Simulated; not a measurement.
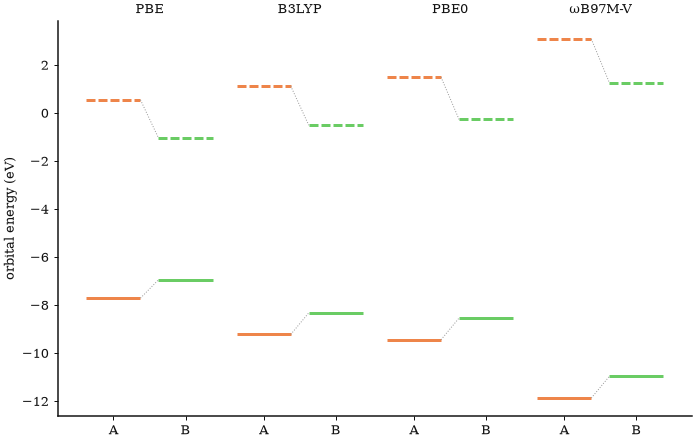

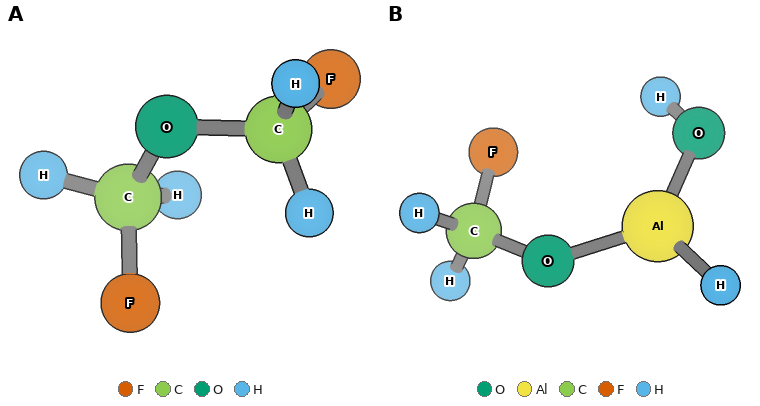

One change: A, C₂H₄F₂O (SMILES FCOCF), becomes B, CH₄AlFO₂ (SMILES [OH][AlH][O]CF). CH₂F (bound through C) on O is replaced by AlH₂O (bound through Al). HOMO (solid) and LUMO (dashed) computed in def2-TZVPP at PBE0-D4/def2-TZVP geometries, both minima by their frequencies, gas phase. Empty levels above zero depend strongly on the basis.

### What does the change do to HOMO and LUMO?

PBE: the HOMO rises by 0.76 eV, the LUMO falls by 1.59 eV, and the separation goes from 8.26 to 5.90 eV. B3LYP: the HOMO rises by 0.90 eV, the LUMO falls by 1.63 eV, and the separation goes from 10.35 to 7.81 eV. PBE0: the HOMO rises by 0.90 eV, the LUMO falls by 1.76 eV, and the separation goes from 10.94 to 8.27 eV. ωB97M-V: the HOMO rises by 0.90 eV, the LUMO falls by 1.82 eV, and the separation goes from 14.95 to 12.23 eV.

### Do the functionals agree on the effect?

They agree on the direction for both levels; the HOMO shift lies between 0.76 and 0.90 eV and the LUMO shift between −1.82 and −1.59 eV, while the separations themselves differ by up to 6.7 eV between functionals.

Note: one conformer of each flexible molecule.
